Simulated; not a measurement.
The calculation's input:

```
crystal:
  periodic: [false, false, false]
  atoms:
    - {symbol: Al, position_ang: [0.073432, 0.302511, -0.316334]}
    - {symbol: F, position_ang: [1.586119, -0.395500, -0.709079]}
    - {symbol: O, position_ang: [-0.664031, 1.369203, -1.419405]}
    - {symbol: S, position_ang: [-0.941019, -0.108144, 1.513107]}
basis:
  gaussian: {orbitals: def2-TZVPD}
output: {forces: true, orbitals: {seedname: orbitals}}
hamiltonian: {xc: {name: PBE0}}
magnetization: {spin_polarized: true, initial_magnetization: 1}
total_charge: -1
```

Command:

```sh
dft run input.yaml --threads 2 --pin off --max-ram 4350MiB --events-out events.jsonl --progress --plain --runs-dir runs
```

Geometry: B3LYP-D3(BJ)/def2-SVPD.

These are results of isolated molecule in a Gaussian basis; Kohn-Sham density functional theory, functional PBE0, not measurements.

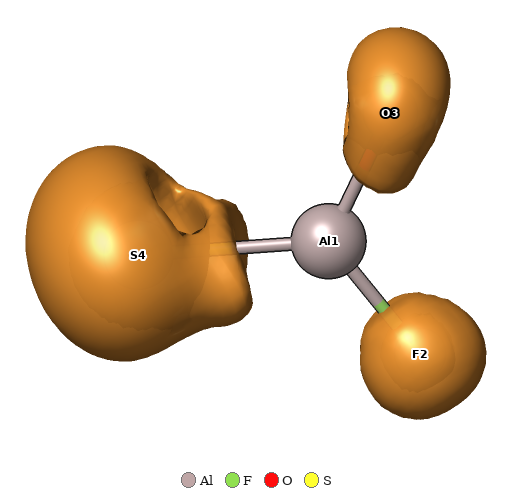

AlFOS (SMILES [O-][Al]([F])[S]) (charge −1, doublet). Isosurface of the ELF at 0.8 (orange), seen at a tilt. Only the valence region is drawn (cores and ρ < 0.01 e/Å³ removed).

Q: What do the ELF domains correspond to?

A: The surface consists of one region on S in which the atom's valence shell and bonds are merged, one region wrapped around F (its valence shell) and one region wrapped around O (its valence shell).

Values along some short contacts:
Al–O (1.70 Å): the ELF peaks at about 0.85 in the valence shell of O, 0.6 Å from its nucleus, and is about 0.45 at the midpoint. Al–F (1.71 Å): the ELF peaks at about 0.85 in the valence shell of F, 0.6 Å from its nucleus, and is about 0.30 at the midpoint.

Timing: the run behind this (4 atoms in its input) took 11 s (wall time) on 2 threads of Intel Xeon Platinum 8259CL (Skylake/Cascade Lake). The host was shared with other jobs. The program was a development build.
